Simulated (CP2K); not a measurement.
# C 1s spectrum of 3-methylfuran

The C K edge of one free molecule of 3-methylfuran (C₅H₆O), computed by linear-response time-dependent DFT in CP2K (PBE with 45 % exact exchange, aug-cc-pVDZ basis) at a relaxed geometry; the core level is corrected by the GW2X method. Each line is drawn as a Gaussian of 0.5 eV full width. Dashed lines mark the ionisation thresholds.

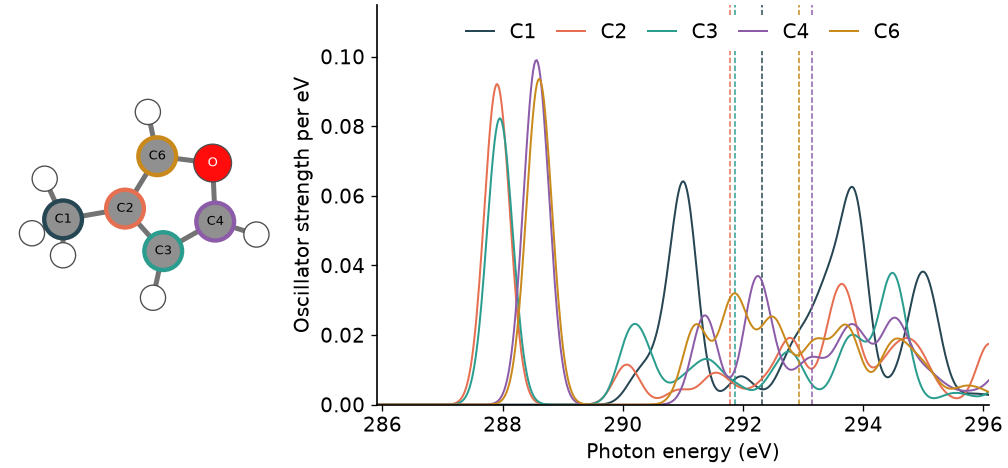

The first maxima lie at 287.9 eV for C2 (bonded to three C), 288.0 eV for C3 (bonded to two C and H), 288.6 eV for C4 (bonded to C, O and H), 288.6 eV for C6 (bonded to C, O and H) and 291.0 eV for C1 (bonded to C and three H). The level of C4 is the deepest: its ionisation energy, 293.2 eV, exceeds that of C2 by 1.4 eV. Against measured spectra such C 1s lines come out up to 2.5 eV too high, by how much varies from molecule to molecule. Vibrations aren't included. Lines above the threshold stand for a continuum and depend on the basis set.

Measured cost: 50 s on 2 threads of Arm Neoverse V1, shared host (CP2K, core-level spectrum, PBEh(45%), all-electron, C5H6O, 12 atoms, basis aug-cc-pVDZ).
